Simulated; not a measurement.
# KRbHgO2 (built on the sites of a database entry of Rb2HgO2): phonons and vibrational spectra

How does KRbHgO2 (built on the sites of a database entry of Rb2HgO2) vibrate, and is this structure a minimum?

Main program and level: unnamed code; DFT PBE+D3(BJ), scalar-relativistic, plane waves, PAW.

The structure was built from a prototype and need not be the compound's stable phase.

## Step 1: The starting structure

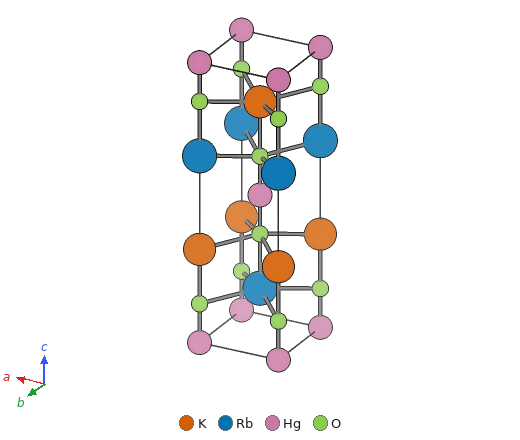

The cell as given, from a free direction (potassium orange, rubidium blue, mercury pink, oxygen green). This picture shows the conventional cell, with its axes. Some periodic images of atoms are drawn too.

## Step 2: Rough relaxation

The start is far from rest, so a relaxation with loose tolerances brings it close first.

Contents of input.yaml:

```yaml
crystal:
  lattice:
    - [-2.01547, 2.01547, 6.93364]
    - [2.01547, -2.01547, 6.93364]
    - [2.01547, 2.01547, -6.93364]
  atoms:
    - { symbol: K, position: [0.333, 0.333, 0.0] }
    - { symbol: Rb, position: [0.667, 0.667, 0.0] }
    - { symbol: Hg, position: [0.0, 0.0, 0.0] }
    - { symbol: O, position: [0.1387, 0.1387, 0.0] }
    - { symbol: O, position: [0.8613, 0.8613, 0.0] }
kpoints:
  mp_grid: { grid: [8, 8, 8] }
hamiltonian:
  xc: pbe
  dispersion: d3bj
scf:
  occupations: { method: gaussian, width: 0.1 }
output:
  forces: true
  stress: true
  eigenvalues: true
relax:
  adjacent_minimum: "off"
  f_tol: 0.05
  max_steps: 80
  cell: { stress_tol: 0.5 }
```

Command:

```
$ dft run input.yaml --threads 8 --pin off --max-ram 14336MiB --backend cpu --events-out ev --progress --plain --runs-dir out
```

Numbers of over 12 decimals in the logs are rounded to 6 here.

Log:

```text
The last accepted step is kept in <dir> (removed where the run ends without a failure and the disk answers)
[...]
cell:  # Å, volume = 115.2384 Å³
    - [-2.021102, 2.021102, 7.052784]
    - [2.021102, -2.021102, 7.052784]
    - [2.021102, 2.021102, -7.052784]
  atoms:
    - { symbol: K, position: [0.331880, 0.331880, 0] }
    - { symbol: Rb, position: [0.667381, 0.667381, 0] }
    - { symbol: Hg, position: [0.00021421, 0.00021421, 0] }
    - { symbol: O, position: [0.140524, 0.140524, 0] }
    - { symbol: O, position: [0.860000, 0.860000, 0] }
[key lines of the parts left out:]
SCF converged after 5 iterations
Free energy (F): -19754.750687 eV
Fermi energy:    6.779513 eV
P = ⅓ Tr σ = 0.0384 GPa (0.384 kbar)
```

It took 4.6 s on 8 threads of AMD EPYC 9R45, shared host; peak memory 0.68 GiB; 33 s of CPU time.

The steps of the relaxation:

```
step  energy less that of the first step (eV)  largest force component (eV/Å)  pressure (GPa)  volume (Å³)
   1                                   0.0000                          1.1942            2.57       112.66
   2                                  -0.0570                          0.2674            0.20       115.79
   3                                  -0.0516                          0.1949           -0.03       114.57
   4                                  -0.0635                          0.0097           -0.02       115.24
  5*                                  -0.0673                          0.0098            0.04       115.24
```

Relaxation steps marked * repeat the geometry before them on a plane-wave basis chosen anew for their cell, so energy and pressure can jump there. Relaxation step 3 was tried and not accepted.

Forces are held to the 8 operations that the run works with; a distortion that breaks them can't arise in this run.

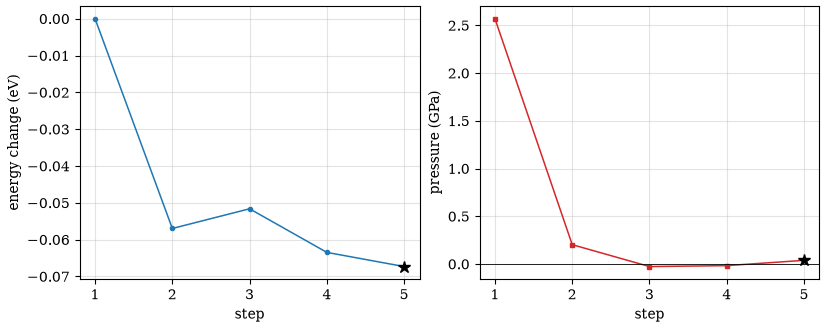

Energy and pressure along the relaxation. Stars mark steps on a basis chosen anew.

```
conventional cell, symmetrised  before   after  change
                         a (Å)   4.031   4.042  +0.3 %
                         b (Å)   4.031   4.042  +0.3 %
                         c (Å)  13.867  14.106  +1.7 %
              volume (Å³/atom)   22.53   23.05  +2.3 %
```

The atoms that moved most (Å, as changes of fractional coordinates times the final cell):

```
atom     dx     dy      dz  length
  O4  0.000  0.000   0.026   0.026
  O5  0.000  0.000  -0.018   0.018
  K1  0.000  0.000  -0.016   0.016
 Rb2  0.000  0.000   0.005   0.005
```

Final coordinates:

```cif
data_structure
_symmetry_space_group_name_H-M 'P 1'
_symmetry_Int_Tables_number 1
_cell_length_a 7.6100
_cell_length_b 7.6100
_cell_length_c 7.6100
_cell_angle_alpha 149.196
_cell_angle_beta 149.196
_cell_angle_gamma 44.122
_cell_volume 115.24
loop_
_atom_site_label
_atom_site_type_symbol
_atom_site_fract_x
_atom_site_fract_y
_atom_site_fract_z
_atom_site_occupancy
K1 K 0.33188 0.33188 0.00000 1
Rb2 Rb 0.66738 0.66738 0.00000 1
Hg3 Hg 0.00021 0.00021 0.00000 1
O4 O 0.14052 0.14052 0.00000 1
O5 O 0.86000 0.86000 0.00000 1
```

Numbers from this step:

```yaml
pressure: 0.03843 GPa
gap_on_the_k_mesh: 2.205 eV
volume_per_atom: 23.05 Å³
direct_gap_on_mesh: 2.205 eV
```

In this step the volume went from 22.53 to 23.05 Å³/atom.

## Step 3: Bringing the structure to rest

The cell and atoms are relaxed, since residual forces and stress would shift the frequencies.

Contents of input.yaml:

```yaml
crystal:
  lattice:
    - [-2.0211021302, 2.0211021302, 7.052784416]
    - [2.0211021302, -2.0211021302, 7.052784416]
    - [2.0211021302, 2.0211021302, -7.052784416]
  atoms:
    - { symbol: K, position: [0.3318802215, 0.3318802215, 0.0] }
    - { symbol: Rb, position: [0.6673813742, 0.6673813742, 0.0] }
    - { symbol: Hg, position: [0.0002142103, 0.0002142103, 0.0] }
    - { symbol: O, position: [0.1405243731, 0.1405243731, 0.0] }
    - { symbol: O, position: [0.8599998209, 0.8599998209, 0.0] }
kpoints:
  mp_grid: { grid: [8, 8, 8] }
hamiltonian:
  xc: pbe
  dispersion: d3bj
scf:
  occupations: { method: gaussian, width: 0.02 }
output:
  forces: true
  stress: true
  eigenvalues: true
  write_density: true
  write_potential: true
  elf: true
  volumetric_format: npy
relax:
  adjacent_minimum: "off"
  f_tol: 0.005
  max_steps: 80
  cell: { stress_tol: 0.05 }
```

Log:

```text
[...]
Crystal: 5 atoms, lattice volume = 115.238 Å³
Basis set: ecut = 420 eV, 2251 PW (Γ), FFT grids on a1−a2, a2, a1+a3, exchange–correlation on 80×108×60 points (8 copies of the dense FFT grid, shifted against one another)
Bands: 30, of which v1, the nominal top of the filled ones, is band 25 counted from 1 (24 counted from 0)
Symmetry: 8 space group operations
[...]
k-points: 59 of 512 (time reversal used)
[...]
SCF iter   1: F=—  HF=-19754.746992 eV  |F-HF|=—  |Δ(HF+E_count)|=         —  Δρ=1.06e-3  dr2=4.47e-4  ethr=1.77e-3  ⟨swp⟩=7.6  Hψ=7963  notcnv=0
[...]
SCF iter   7: F=-19754.750687 eV  HF=-19754.750687 eV  |F-HF|=5.19e-8  |Δ(HF+E_count)|=   1.27e-6  Δρ=4.94e-6  dr2=3.69e-8  ethr=2.00e-10  ⟨swp⟩=11.1  Hψ=14046  notcnv=0
SCF 1 converged in 7 iterations: F = -19754.750687 eV  dr2 = 3.69e-8
[...]
relax step   1: F+E_penalty+E_count = -19754.75068664 eV  Δ(F+E_penalty+E_count) = +0.000e0 eV  max|allowed force component| = 9.917e-3 eV/Å  Δτ_max = 0.0000 Å  P = +0.038 GPa  Ω = 115.238 Å³  (7 SCF iters, dr2 threshold 1.00e-7 eV, accepted)
Crystal: 5 atoms, lattice volume = 115.411 Å³
[...]
SCF iter   7: F=-19754.750357 eV  HF=-19754.750357 eV  |F-HF|=2.44e-8  |Δ(HF+E_count)|=   2.74e-7  Δρ=3.06e-6  dr2=1.26e-8  ethr=1.68e-10  ⟨swp⟩=10.4  Hψ=13152  notcnv=0
SCF 2 converged in 7 iterations: F = -19754.750357 eV  dr2 = 1.26e-8
relax step   2: F+E_penalty+E_count = -19754.75035691 eV  Δ(F+E_penalty+E_count) = +3.297e-4 eV  max|allowed force component| = 3.822e-2 eV/Å  Δτ_max = 0.0168 Å  P = -0.029 GPa  Ω = 115.411 Å³  energy of the carried Pulay correction = -2.394e-4 eV  (7 SCF iters, dr2 threshold 8.41e-8 eV, rejected (line search))
Crystal: 5 atoms, lattice volume = 115.288 Å³
[...]
SCF iter  10: F=-19754.750884 eV  HF=-19754.750884 eV  |F-HF|=1.82e-11  |Δ(HF+E_count)|=  4.00e-10  Δρ=1.16e-7  dr2=1.93e-11  ethr=1.00e-12  ⟨swp⟩=6.6  Hψ=8502  notcnv=0
the search or the solves at the SCF's close seem to have found levels that the self-consistency loop had missed (the run counts 2). By its estimate they hold under 1e-12 electrons; where the run keeps them, the occupations were computed again with them
SCF 3 converged in 10 iterations: F = -19754.750884 eV  dr2 = 1.93e-11
relax step   3: F+E_penalty+E_count = -19754.75088393 eV  Δ(F+E_penalty+E_count) = -1.973e-4 eV  max|allowed force component| = 1.816e-2 eV/Å  Δτ_max = 0.0070 Å  P = +0.001 GPa  Ω = 115.288 Å³  energy of the carried Pulay correction = -6.893e-5 eV  (10 SCF iters, accepted)
[...]
relax step   4: F+E_penalty+E_count = -19754.75105214 eV  Δ(F+E_penalty+E_count) = -1.682e-4 eV  max|allowed force component| = 6.230e-3 eV/Å  Δτ_max = 0.0031 Å  P = -0.004 GPa  Ω = 115.212 Å³  energy of the carried Pulay correction = +3.637e-5 eV  (7 SCF iters, dr2 threshold 2.06e-8 eV, accepted)
[...]
relax step   5: F+E_penalty+E_count = -19754.75108653 eV  Δ(F+E_penalty+E_count) = -3.439e-5 eV  max|allowed force component| = 2.846e-3 eV/Å  Δτ_max = 0.0011 Å  P = -0.000 GPa  Ω = 115.193 Å³  energy of the carried Pulay correction = +6.259e-5 eV  (6 SCF iters, dr2 threshold 2.43e-9 eV, accepted)
Basis set: ecut = 420 eV, 2251 PW (Γ), FFT grids on a1−a2, a2, a1+a3, exchange–correlation on 80×108×54 points (8 copies of the dense FFT grid, shifted against one another)
[...]
SCF iter   1: F=—  HF=-19754.750906 eV  |F-HF|=—  |Δ(HF+E_count)|=         —  Δρ=4.49e-5  dr2=8.56e-8  ethr=2.53e-7  ⟨swp⟩=3.3  Hψ=12893  notcnv=0
eigensolver tolerance schedule: the retry pair's looser diagonalisation over-reported the residual by 1474.66 of it (diagonalisation noise at 0.14 of the residual, at the tolerance the schedule requests for it); recorded, not acted on — ethr = c·dr2/N_el stays at c = 1.0e-1
[...]
SCF iter   2: F=—  HF=-19754.750928 eV  |F-HF|=—  |Δ(HF+E_count)|=   2.14e-5  Δρ=2.27e-5  dr2=2.62e-8  ethr=1.71e-10  ⟨swp⟩=3.1  Hψ=3762  notcnv=0
[...]
SCF iter   6: F=-19754.750947 eV  HF=-19754.750947 eV  |F-HF|=6.91e-11  |Δ(HF+E_count)|=  1.02e-10  Δρ=1.98e-7  dr2=4.79e-11  ethr=1.00e-12  ⟨swp⟩=6.2  Hψ=8314  notcnv=0
SCF 6 converged in 6 iterations: F = -19754.750947 eV  dr2 = 4.79e-11
relax step   6: F+E_penalty+E_count = -19754.75094744 eV  Δ(F+E_penalty+E_count) = +1.391e-4 eV  max|allowed force component| = 2.849e-3 eV/Å  Δτ_max = 0.0000 Å  P = -0.003 GPa  Ω = 115.193 Å³  stress off target by 1.91e-2 GPa  SCF on the basis re-selected at this cell (its energy is not comparable with the rows above)  (6 SCF iters)
basis re-selected at this cell: Δ(F+E_penalty+E_count) = +1.391e-4 eV, ΔP = -0.002 GPa vs the last step (what re-selecting the basis moved, of the pressure what is left beyond the Pulay correction that the steps carried, after the strain that the cell walked since its last selection, with what the two solves' SCF thresholds leave and, on support functions, any second-order correction that the steps lacked; it is no measure of the basis error at this ecutwfc). The dense FFT grid was sized anew with the basis: this SCF ran on 40×54×27 points, the steps before it on 40×54×30, so part of this shift can come from that change (see relax.cell in the input reference). [rest of the remark cut]
SCF converged after 6 iterations
Free energy (F): -19754.750947 eV
[...]
Internal energy: -19754.750947 eV  (E = F + TS)
E sigma→0 (E₀):  -19754.750947 eV
Fermi energy:    6.780492 eV
[...]
--- Forces (eV/Å), atoms counted from 1 ---
  atom   1  K     -0.00000000    -0.00000000    -0.00015689
  atom   2  Rb     0.00000000    -0.00000000    -0.00170575
  atom   3  Hg    -0.00000000     0.00000000    -0.00284924
  atom   4  O     -0.00000000     0.00000000     0.00191909
  atom   5  O     -0.00000000     0.00000000     0.00279009
  max |Σ_I F_I| component: 2.71e-6 eV/Å
--- Stress (GPa, compression-positive) ---
        0.005362       0.000000      -0.000000
        0.000000       0.005362       0.000000
       -0.000000       0.000000      -0.019077
  P = ⅓ Tr σ = -0.0028 GPa (-0.028 kbar)
--- Band table (eV; the first three rows and the last of 59) ---
  k-point 0: bands = [... 21 lower, 4.7885, 4.7885, 5.6828, 5.6828, 7.8780, 11.0927, 11.6474, 11.7225, ... 1 higher]
  k-point 1: bands = [... 21 lower, 4.5263, 4.7195, 5.4623, 5.6430, 8.0432, 11.5038, 11.5139, 11.6473, ... 1 higher]
  k-point 2: bands = [... 21 lower, 4.2841, 4.5673, 5.2293, 5.5834, 8.2580, 10.3167, 11.1711, 12.1696, ... 1 higher]
  k-point 58: bands = [... 21 lower, 4.8665, 4.8665, 5.6332, 5.6332, 8.8811, 9.8715, 11.0393, 12.0535, ... 1 higher]
--- Relaxed structure (5 steps of the walk, 4 accepted, 1 SCFs on fresh bases) ---
[...]
cell:  # Å, volume = 115.1932 Å³
    - [-2.017325, 2.017325, 7.076450]
    - [2.017325, -2.017325, 7.076450]
    - [2.017325, 2.017325, -7.076450]
  atoms:
    - { symbol: K, position: [0.332088, 0.332088, 0] }
    - { symbol: Rb, position: [0.667899, 0.667899, 0] }
    - { symbol: Hg, position: [6.315931584416139e-6, 6.315931584416139e-6, 0] }
    - { symbol: O, position: [0.139861, 0.139861, 0] }
    - { symbol: O, position: [0.860146, 0.860146, 0] }
```

Wall time 6.5 s (8 threads); peak memory 0.7 GiB; 47 s of CPU time.

The steps of the relaxation:

```
step  energy less that of the first step (eV)  largest force component (eV/Å)  pressure (GPa)  volume (Å³)
   1                                   0.0000                          0.0099            0.04       115.24
   2                                   0.0003                          0.0382           -0.03       115.41
   3                                  -0.0002                          0.0182            0.00       115.29
   4                                  -0.0004                          0.0062            0.00       115.21
   5                                  -0.0004                          0.0028            0.00       115.19
  6*                                  -0.0003                          0.0028            0.00       115.19
```

Relaxation steps marked * repeat the geometry before them on a plane-wave basis chosen anew for their cell, so energy and pressure can jump there. Relaxation step 2 was tried and not accepted.

Forces are held to the 8 operations that the run works with; a distortion that breaks them can't arise in this run.

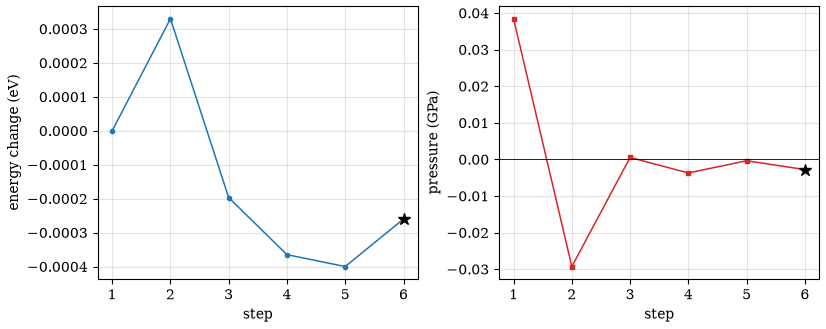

Energy and pressure along the relaxation. Stars mark steps on a basis chosen anew.

```
conventional cell, symmetrised  before   after  change
                         a (Å)   4.042   4.035  -0.2 %
                         b (Å)   4.042   4.035  -0.2 %
                         c (Å)  14.106  14.153  +0.3 %
              volume (Å³/atom)   23.05   23.04  -0.0 %
```

The relaxed structure:

```cif
data_structure
_symmetry_space_group_name_H-M 'P 1'
_symmetry_Int_Tables_number 1
_cell_length_a 7.6299
_cell_length_b 7.6299
_cell_length_c 7.6299
_cell_angle_alpha 149.338
_cell_angle_beta 149.338
_cell_angle_gamma 43.914
_cell_volume 115.19
loop_
_atom_site_label
_atom_site_type_symbol
_atom_site_fract_x
_atom_site_fract_y
_atom_site_fract_z
_atom_site_occupancy
K1 K 0.33209 0.33209 0.00000 1
Rb2 Rb 0.66790 0.66790 0.00000 1
Hg3 Hg 0.00001 0.00001 0.00000 1
O4 O 0.13986 0.13986 0.00000 1
O5 O 0.86015 0.86015 0.00000 1
```

This step gave:

```yaml
pressure: -0.002784 GPa
gap_on_the_k_mesh: 2.195 eV
volume_per_atom: 23.04 Å³
direct_gap_on_mesh: 2.195 eV
```

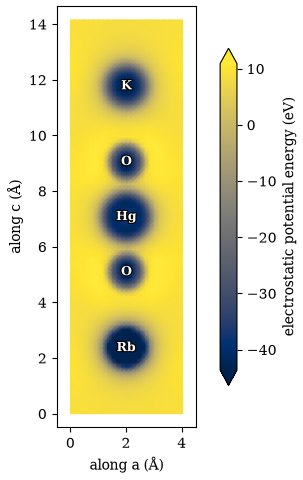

Electrostatic potential energy in the ac plane of the conventional cell at fractional y = 0.000, with atoms of K and Rb and Hg and O within 0.2 Å of it. With pseudopotentials it is smooth inside the atoms' cores, unlike the true potential. The map starts off the cell's origin, so that atoms lie inside it.

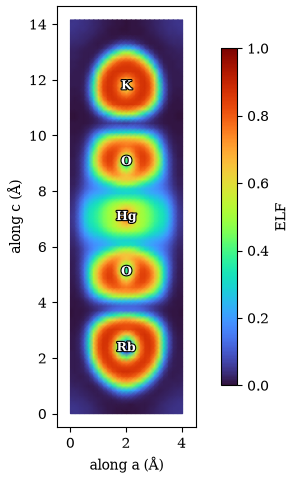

ELF in the ac plane of the conventional cell at fractional y = 0.000, with atoms of K and Rb and Hg and O within 0.2 Å of it. It is the smooth field of the valence electrons, not physical close to the nuclei. The map starts off the cell's origin, so that atoms lie inside it.

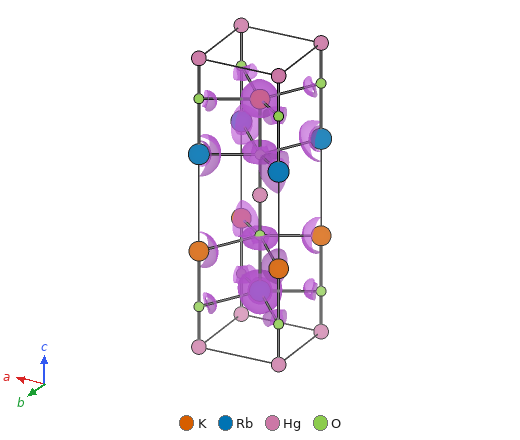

Surface of ELF = 0.8.

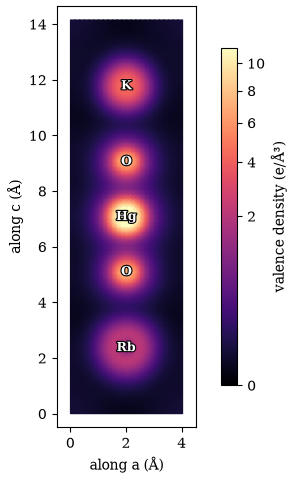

Valence density in the ac plane of the conventional cell at fractional y = 0.000, with atoms of K and Rb and Hg and O within 0.2 Å of it. It is the smooth field of the valence electrons, not physical close to the nuclei. The map starts off the cell's origin, so that atoms lie inside it. The colour scale is stretched toward low values.

In this step the volume went from 23.05 to 23.04 Å³/atom.

## Step 4: Tight relaxation

Phonons need a cell at rest on their own settings, so the relaxation is repeated with tight tolerances on forces and stress, using the mesh and the filling of the phonon run that follows.

Contents of input.yaml:

```yaml
crystal:
  lattice:
    - [-2.0173246433, 2.0173246433, 7.0764495403]
    - [2.0173246433, -2.0173246433, 7.0764495403]
    - [2.0173246433, 2.0173246433, -7.0764495403]
  atoms:
    - { symbol: K, position: [0.3320883391, 0.3320883391, 0.0] }
    - { symbol: Rb, position: [0.6678986867, 0.6678986867, 0.0] }
    - { symbol: Hg, position: [6.3159e-06, 6.3159e-06, 0.0] }
    - { symbol: O, position: [0.1398605962, 0.1398605962, 0.0] }
    - { symbol: O, position: [0.8601460621, 0.8601460621, 0.0] }
kpoints:
  mp_grid: { grid: [8, 8, 8] }
hamiltonian:
  xc: pbe
  dispersion: d3bj
scf:
  occupations: { method: fixed }
output:
  forces: true
  stress: true
  eigenvalues: true
relax:
  adjacent_minimum: "off"
  f_tol: 0.001
  max_steps: 60
  cell: { stress_tol: 0.01 }
```

Log:

```text
[...]
Crystal: 5 atoms, lattice volume = 115.193 Å³
Basis set: ecut = 420 eV, 2251 PW (Γ), FFT grids on a1+a3, a2+a3, a3, exchange–correlation on 54×54×108 points (8 copies of the dense FFT grid, shifted against one another)
Bands: 30, of which v1, the nominal top of the filled ones, is band 25 counted from 1 (24 counted from 0)
Symmetry: 8 space group operations
[...]
cell:  # Å, volume = 115.2082 Å³
    - [-2.017806, 2.017806, 7.073994]
    - [2.017806, -2.017806, 7.073994]
    - [2.017806, 2.017806, -7.073994]
  atoms:
    - { symbol: K, position: [0.332079, 0.332079, 0] }
    - { symbol: Rb, position: [0.667830, 0.667830, -1.5794800706905685e-19] }
    - { symbol: Hg, position: [2.504327191635566e-5, 2.5043271916355674e-5, 0] }
    - { symbol: O, position: [0.139931, 0.139931, 0] }
    - { symbol: O, position: [0.860135, 0.860135, -1.5120220211794743e-19] }
[key lines of the parts left out:]
SCF converged after 7 iterations
Free energy (F): -19754.750952 eV
Fermi energy:    5.681192 eV
P = ⅓ Tr σ = -0.0004 GPa (-0.004 kbar)
```

Wall time 7.9 s (8 threads); peak memory 0.69 GiB.

Little changed from the start: no atom moved by 0.005 Å and no cell edge by 0.1 %.

This step gave:

```
pressure           : -4.16e-4 GPa
gap on the k-mesh  : 2.196 eV
direct gap on mesh : 2.196 eV
```

The largest force component left is 0.31 meV/Å and the pressure is 0.000 GPa, within the tolerances set. The cell now holds 23.04 Å³/atom.

(Continued in part 2 of 3.)

[Logs are printed without paths, hosts, clocks, repeated set-up lines and the standing remarks that a program may print on its own settings, such as how far it seeks lower states.]

[Hosts, paths, dates, database ids (printed as entryN), source tags and the programs' standing remarks are cut or masked in the printed files.]
